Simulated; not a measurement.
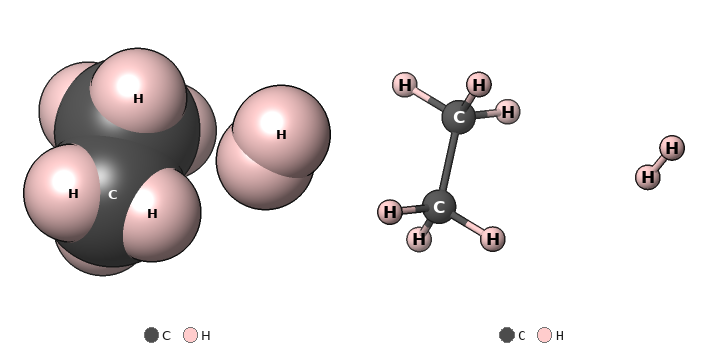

The picture comes from a calculation with the program.

Two views of one molecule.

> What is the molecular formula?

C₂H₈, 10 atoms: 2 carbon and 8 hydrogen. Judged by distances it falls into 2 fragments: C2H6, H2.

> Describe its rings.

It has no ring.

> How many bonds of each kind are drawn?

6 C–H, 1 C–C, 1 H–H.

> What is its SMILES?

CC.[H][H]

Time and hardware: the PBE0-D4/def2-TZVP relaxation behind this (10 atoms in its input) needed 15 s of wall time on 2 threads of Arm Neoverse V2. The host was shared, so the time is rough. The program was a development build.
